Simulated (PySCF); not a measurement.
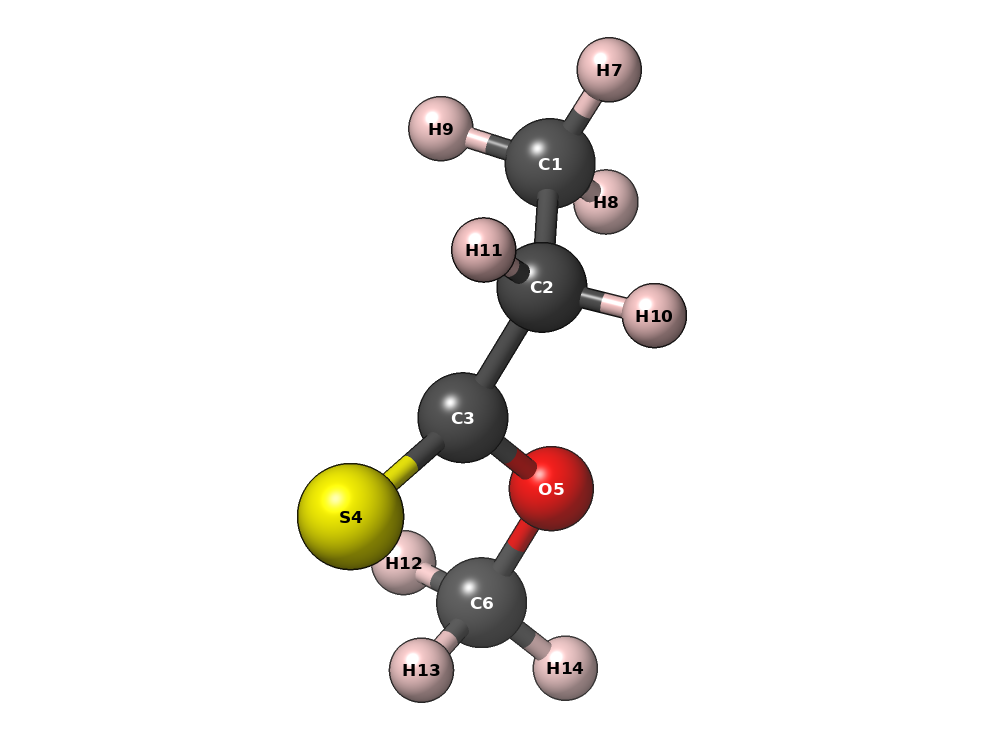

The species has charge −1 and is a spin doublet. The geometry was computed by an optimisation with GFN2-xTB. No frequency run is at hand to confirm it as a minimum. Method: UKS B3LYP, pcH-1 on C H O S, non-relativistic (PySCF 2.14.0). Fermi-contact and spin-dipolar terms alone, no spin-orbit part.

### Which nucleus has the largest dipolar (anisotropic) hyperfine coupling?

13C at C3: principal values −60.8, −58.9, 119.7 MHz.

List the isotropic and dipolar parts for the nuclei with the largest dipolar parts, one of each equivalent set.

```tsv
atom	isotope	a_iso (MHz)	dipolar part (MHz)
C3	13C	178.2	−60.8, −58.9, 119.7
S4	33S	8.8	−27.3, −23.0, 50.3
O5	17O	−12.5	−30.1, 14.0, 16.1
H11	1H	0.6	−4.4, −3.6, 8.0
H10	1H	53.0	−4.3, −3.4, 7.7
H9	1H	−1.5	−4.3, −1.6, 5.9
H12	1H	9.4	−3.1, −2.5, 5.6
H8	1H	−1.4	−3.0, −2.3, 5.3
```

The PySCF run behind this (14 atoms in its input) took 49 s of wall time on one thread of Arm Neoverse V1, with a peak memory of 0.85 GiB. The host was shared, so the time is rough.
